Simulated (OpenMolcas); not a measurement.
## Excited-state calculation of CH5FGeO (part 1 of 4)

System: CH5FGeO, SMILES [CH3][GeH]([OH])[F].
Method: CASPT2/ANO-S-VDZP (OpenMolcas 26.06).

The geometry comes from this level: PBE0-D4/def2-TZVP.

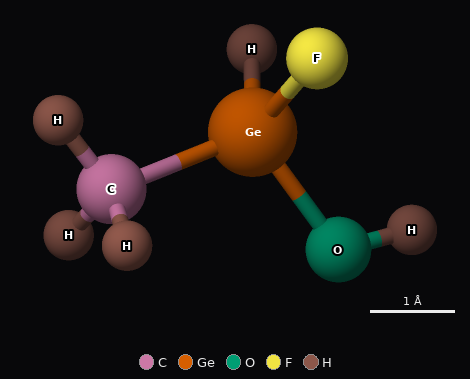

The structure (ball-and-stick view, seen at a tilt). Sticks mark near contacts. Bond lengths as drawn: C–Ge 1.92 Å, C–H 1.09 Å, F–Ge 1.74 Å, Ge–H 1.54 Å, Ge–O 1.77 Å and H–O 0.96 Å.

The input:
```
* CH5FGeO CASPT2
>>> EXPORT MOLCAS_PRINT=2

&GATEWAY
  XBAS
  C.ANO-S-VDZP
  Ge.ANO-S-VDZP
  O.ANO-S-VDZP
  F.ANO-S-VDZP
  H.ANO-S-VDZP
  End of Basis
  ZMAT
  C1
  Ge2 1 1.922982
  O3 2 1.765877 1 106.98789
  F4 2 1.744543 3 106.78923 1 115.91498
  H5 1 1.090174 2 108.8853 4 -60.94238
  H6 1 1.090616 5 109.06143 2 120.20524
  H7 1 1.090145 5 109.26788 6 119.3421
  H8 2 1.538085 4 104.42043 3 -117.90924
  H9 3 0.959687 2 113.56644 8 49.93046
  End of ZMAT
  RICD

&SEWARD

&RASSCF
  FileOrb
  $CurrDir/step2.RasOrb
  Spin
  1
  Nactel
  4 0 0
  Inactive
  28
  Ras2
  4
  CIRoot
  4 4 1
  OrbListing
  Nothing

&CASPT2
  Multistate
  all
  IPEA
  0.25
  Shift
  0.3
  Convergence
  0.0001
```

Run as:
```bash
export MOLCAS_MEM=1860
pymolcas step4.inp > step4.log
```

What the program printed:
```
--- Start Module: gateway ---

                                              &GATEWAY

                       available to each process: 1.9 GB of memory, 1 thread

++    Symmetry information:
      ---------------------

                    Character Table for C1

                             E
                    a        1  x, y, xy, Rz, z, xz, Ry, yz, Rx, I
--

++    Basis set information:
      ----------------------

      Basis set label: C.ANO-S...3S2P1D.

      Electronic valence basis set:
      ------------------
      Associated Effective Charge   6.000000 au
      Associated Actual Charge      6.000000 au
      Nuclear Model: Point charge

      Shell  nPrim  nBasis  Cartesian Spherical Contaminant
         s      10       3        X
         p       6       2        X
         d       3       1                 X

      Basis set label: GE.ANO-S...5S4P2D.

      Electronic valence basis set:
      ------------------
      Associated Effective Charge  32.000000 au
      Associated Actual Charge     32.000000 au
      Nuclear Model: Point charge

      Shell  nPrim  nBasis  Cartesian Spherical Contaminant
         s      17       5        X
         p      15       4        X
         d       9       2                 X

      Basis set label: O.ANO-S...3S2P1D.

      Electronic valence basis set:
      ------------------
      Associated Effective Charge   8.000000 au
      Associated Actual Charge      8.000000 au
      Nuclear Model: Point charge

      Shell  nPrim  nBasis  Cartesian Spherical Contaminant
         s      10       3        X
         p       6       2        X
         d       3       1                 X

      Basis set label: F.ANO-S...3S2P1D.

      Electronic valence basis set:
      ------------------
      Associated Effective Charge   9.000000 au
      Associated Actual Charge      9.000000 au
      Nuclear Model: Point charge

      Shell  nPrim  nBasis  Cartesian Spherical Contaminant
         s      10       3        X
         p       6       2        X
         d       3       1                 X

      Basis set label: H.ANO-S...2S1P.

      Electronic valence basis set:
      ------------------
      Associated Effective Charge   1.000000 au
      Associated Actual Charge      1.000000 au
      Nuclear Model: Point charge

      Shell  nPrim  nBasis  Cartesian Spherical Contaminant
         s       7       2        X
         p       3       1        X
--

++    Molecular structure info:
      -------------------------

                    ************************************************
                    **** Cartesian Coordinates / bohr, angstrom ****
                    ************************************************

     Center  Label                x              y              z                     x              y              z
        1      C1               0.000000       0.000000       0.000000              0.000000       0.000000       0.000000
        2      GE2              0.000000       0.000000       3.633909              0.000000       0.000000       1.922982
        3      O3               3.191418       0.000000       4.608886              1.688826       0.000000       2.438918
        4      F4              -1.313719      -2.838808       4.674870             -0.695190      -1.502232       2.473834
        5      H5               1.148727      -1.574777      -0.666812              0.607880      -0.833336      -0.352862
        6      H6               0.797839       1.762889      -0.709404              0.422198       0.932881      -0.375401
        7      H7              -1.921425      -0.210574      -0.712527             -1.016774      -0.111431      -0.377053
        8      H8              -1.523079       2.052785       5.017525             -0.805979       1.086287       2.655160
        9      H9               3.399221      -0.019485       6.410382              1.798790      -0.010311       3.392228

                    ***************************************
                    *    InterNuclear Distances / bohr    *
                    ***************************************

               1 C1            2 GE2           3 O3            4 F4            5 H5            6 H6
    1 C1       0.000000
    2 GE2      3.633909        0.000000
    3 O3       5.605977        3.337024        0.000000
    4 F4       5.624864        3.296708        5.325359        0.000000
    5 H5       2.060130        4.721833        5.872436        6.016226        0.000000
    6 H6       2.060966        4.754860        6.092718        7.390852        3.356331        0.000000
    7 H7       2.060075        4.756861        7.382611        6.025028        3.359907        3.359905
    8 H8       5.631097        2.906559        5.158235        4.908047        7.253237        6.186147
    9 H9       7.255899        4.389064        1.813546        5.759548        7.587511        7.786873

               7 H7            8 H8            9 H9
    7 H7       0.000000
    8 H8       6.173732        0.000000
    9 H9       8.892784        5.519364        0.000000

                    *******************************************
                    *    InterNuclear Distances / angstrom    *
                    *******************************************

               1 C1            2 GE2           3 O3            4 F4            5 H5            6 H6
    1 C1       0.000000
    2 GE2      1.922982        0.000000
    3 O3       2.966555        1.765877        0.000000
    4 F4       2.976550        1.744543        2.818059        0.000000
    5 H5       1.090174        2.498686        3.107559        3.183650        0.000000
    6 H6       1.090616        2.516164        3.224128        3.911071        1.776094        0.000000
    7 H7       1.090145        2.517222        3.906709        3.188307        1.777986        1.777985
    8 H8       2.979848        1.538085        2.729621        2.597227        3.838248        3.273568
    9 H9       3.839657        2.322592        0.959687        3.047821        4.015138        4.120636

               7 H7            8 H8            9 H9
    7 H7       0.000000
    8 H8       3.266998        0.000000
    9 H9       4.705859        2.920722        0.000000

                    **************************************
                    *    Valence Bond Angles / degree    *
                    **************************************
                          Atom centers                 Phi
                      5 H5       1 C1       6 H6       109.06
                      5 H5       1 C1       7 H7       109.27
                      6 H6       1 C1       7 H7       109.24
--

            Nuclear Potential Energy            316.98996771 au

--- Stop Module: gateway /rc=_RC_ALL_IS_WELL_ ---

--- Start Module: seward ---

                                              &SEWARD

                       available to each process: 1.9 GB of memory, 1 thread

               SEWARD will generate:
                  Multipole Moment integrals up to order  2
                  Kinetic Energy integrals
                  Nuclear Attraction integrals (point charge)
                  One-Electron Hamiltonian integrals
                  Velocity integrals
                  Orbital angular momentum around (  0.2223  -0.4121   3.4979 )
                  Velocity quadrupole around (  0.2223  -0.4121   3.4979 )
                  RI decomposed two-electron repulsion integrals stored Cholesky style
                   - acCD auxiliary basis
                   - CD Threshold:   1.00E-04

                   Integrals are discarded if absolute value <: 1.00E-14
                   Integral cutoff threshold is set to       <: 1.00E-16

            Nuclear Potential Energy            316.98996771 au

      Basis set specifications :
      Symmetry species         a
      Basis functions           94

--- Stop Module: seward /rc=_RC_ALL_IS_WELL_ ---
--- Module seward spent 1 second ---

--- Start Module: rasscf ---

                                              &RASSCF

                       available to each process: 1.9 GB of memory, 1 thread

      Header of the ONEINT file:
      --------------------------

      OrdInt status: non-squared

      Cartesian coordinates in angstrom:
      -----------------------------------------------------
      No.  Label        X            Y            Z
      -----------------------------------------------------
       1   C1         0.00000000   0.00000000   0.00000000
       2   GE2        0.00000000   0.00000000   1.92298200
       3   O3         1.68882566   0.00000000   2.43891753
       4   F4        -0.69519035  -1.50223242   2.47383443
       5   H5         0.60788038  -0.83333631  -0.35286172
       6   H6         0.42219804   0.93288074  -0.37540059
       7   H7        -1.01677449  -0.11143102  -0.37705290
       8   H8        -0.80597853   1.08628706   2.65515992
       9   H9         1.79879010  -0.01031098   3.39222789
      -----------------------------------------------------
      Nuclear repulsion energy =  316.98996771

++    Wave function specifications:
      -----------------------------

      Number of closed shell electrons          56
      Number of electrons in active shells       4
      Max number of holes in RAS1 space          0
      Max nr of electrons in RAS3 space          0
      Number of inactive orbitals               28
      Number of active orbitals                  4
      Number of secondary orbitals              62
      Spin quantum number                      0.0
      State symmetry                             1
--

++    Orbital specifications:
      -----------------------

      Symmetry species                           1
                                                 a
      Frozen orbitals                            0
      Inactive orbitals                         28
      Active orbitals                            4
      RAS1 orbitals                              0
      RAS2 orbitals                              4
      RAS3 orbitals                              0
      Secondary orbitals                        62
      Deleted orbitals                           0
      Number of basis functions                 94
--

++    CI expansion specifications:
      ----------------------------

      Number of CSFs                            20
      Number of spin combinations               21
      Number of determinants                    36
      Number of root(s) required                 4
      Root chosen for geometry opt.              4
      CI roots used                              1     2     3     4
      weights                                0.250 0.250 0.250 0.250
      highest root included in the CI            4
      max. size of the explicit Hamiltonian     20
--

++    Optimization specifications:
      ----------------------------

      RASSCF algorithm: LK RI/DF
      Maximum number of macro iterations       200
      Maximum number of SX iterations          100
      Threshold for RASSCF energy            1.000E-08
      Threshold for max MO rotation          1.000E-01
      Threshold for max BLB element          1.000E-04
      Level shift parameter                  5.000E-01
      Make Quasi-Newton update
--

      The MO-coefficients are taken from the file:
      step2.RasOrb
      Title: RASSCF average (pseudo-natural) orbitals

      Total molecular charge    0.00

      ************************************************************************************************************************
      *                                            Wave function control section                                             *
      ************************************************************************************************************************

                                         RASSCF iterations: Energy and convergence statistics
                                         ----------------------------------------------------

          iter iter root      energy       change     param      element    value   shift minimum  type update hh:mm:ss
 Nr of preliminary CI iterations:   1
      Total energies have been shifted. Add                -2000.00 au
        1   1    3    0  -290.34244342    0.00E+00  -1.59E-05   22  35 1 -3.63E-06   0.42   0.00    SX    NO    0:00:00
        2   1    3    0  -290.34244342   -6.01E-10   1.18E-05   31  42 1 -2.60E-06   0.42   0.00    SX    NO    0:00:00
        3   1    3    0  -290.34244342   -2.82E-10   8.87E-06   31  42 1 -1.95E-06   0.42   0.00    SX    NO    0:00:00
        4   1    3    0  -290.34244342   -1.53E-10  -6.91E-06   31  42 1 -1.48E-06   0.42   0.00    SX    NO    0:00:00
      Convergence after  4 iterations
        5   1    3    0  -290.34244342   -9.73E-11  -6.91E-06   31  42 1 -1.13E-06   0.42   0.00    SX    NO    0:00:00

      ************************************************************************************************************************
                                                      Wave function printout:
                       occupation of active orbitals, and spin coupling of open shells (u,d: Spin up or down)
      ************************************************************************************************************************

      Note: transformation to natural orbitals
      has been made, which may change the order of the CSFs.

      printout of CI-coefficients larger than  0.05 for root  1
      energy=   -2290.558568
      conf/sym  1111     Coeff  Weight
             1  2200   0.97706 0.95465
             3  2u0d   0.07617 0.00580
             4  u2d0  -0.17219 0.02965
             5  u20d   0.06940 0.00482

      printout of CI-coefficients larger than  0.05 for root  2
      energy=   -2290.310178
      conf/sym  1111     Coeff  Weight
             2  2ud0  -0.19337 0.03739
             3  2u0d   0.90356 0.81641
             4  u2d0   0.09595 0.00921
             5  u20d  -0.36241 0.13134

      printout of CI-coefficients larger than  0.05 for root  3
      energy=   -2290.266158
      conf/sym  1111     Coeff  Weight
             1  2200   0.06763 0.00457
             2  2ud0   0.26853 0.07211
             3  2u0d  -0.30206 0.09124
             5  u20d  -0.90830 0.82501
            13  02ud  -0.06506 0.00423

      printout of CI-coefficients larger than  0.05 for root  4
      energy=   -2290.234869
      conf/sym  1111     Coeff  Weight
             1  2200  -0.07291 0.00532
             2  2ud0   0.93893 0.88158
             3  2u0d   0.26843 0.07206
             5  u20d   0.18197 0.03311
             9  ud20   0.07356 0.00541

      Natural orbitals and occupation numbers for root  1
      sym 1:   1.990494   1.998379   0.009427   0.001700

      Natural orbitals and occupation numbers for root  2
      sym 1:   1.998900   1.024325   0.001070   0.975704

      Natural orbitals and occupation numbers for root  3
      sym 1:   1.119181   1.926796   0.073142   0.880882

      Natural orbitals and occupation numbers for root  4
      sym 1:   1.973715   1.111629   0.888299   0.026357

      ************************************************************************************************************************
      *                                                    Final results                                                     *
      ************************************************************************************************************************

++    Final optimization conditions:
      ------------------------------

      Average CI energy                           -2290.34244342
      RASSCF energy for state  4                  -2290.23486935
      Super-CI energy                                -0.00000000
      RASSCF energy change                           -0.00000000
      Max change in MO coefficients               1.597E-05
      Max non-diagonal density matrix element    -6.905E-06
      Maximum BLB matrix element                 -1.127E-06
      (orbital pair  31,  42 in symmetry   1)
      Norm of electronic gradient            1.545E-01
--

      Final state energy(ies):
      ------------------------

::    RASSCF root number  1 Total energy:  -2290.55856783
::    RASSCF root number  2 Total energy:  -2290.31017814
::    RASSCF root number  3 Total energy:  -2290.26615837
::    RASSCF root number  4 Total energy:  -2290.23486935
      Von Neumann Entropy (Root   1) =  0.05311

      Mulliken population analysis for root number:  1
      -----------------------------------------------

++    Molecular charges:
      ------------------

      Mulliken charges per centre
      ---------------------------

                C1      GE2     O3      F4      H5      H6      H7      H8      H9
      Total    6.1717 30.9810  8.6617  9.5956  0.9266  0.9203  0.9113  1.0778  0.7541

      N-E     -0.1717  1.0190 -0.6617 -0.5956  0.0734  0.0797  0.0887 -0.0778  0.2459

      Total electronic charge=   60.000000

      Total            charge=   -0.000000
--

      Expectation values of various properties for root number:  1
      -----------------------------------------------------------

++    Molecular properties:
      ---------------------

      Charge (e):
                      =   -0.0000
      Dipole Moment (debye):
      Origin of the operator (angstrom)=    0.1177   -0.2181    1.8510
                   X= -5.5946E-01               Y=  2.4565E+00               Z= -5.9904E-01           Total=  2.5896E+00
      Quadrupole Moment (debye*angstrom):
      Origin of the operator (angstrom)=    0.1177   -0.2181    1.8510
                  XX= -3.8210E+01              XY= -2.8216E+00              XZ=  3.7486E+00              YY= -3.8935E+01
                  YZ=  1.8770E+00              ZZ= -2.9770E+01
      In traceless form (debye*angstrom)
                  XX= -3.8576E+00              XY= -4.2324E+00              XZ=  5.6229E+00              YY= -4.9454E+00
                  YZ=  2.8155E+00              ZZ=  8.8029E+00
--
```

The OpenMolcas run behind this (9 atoms in its input) took 7.5 s on one thread of Intel Xeon 6975P-C (Granite Rapids). The host was shared, so the time is rough.
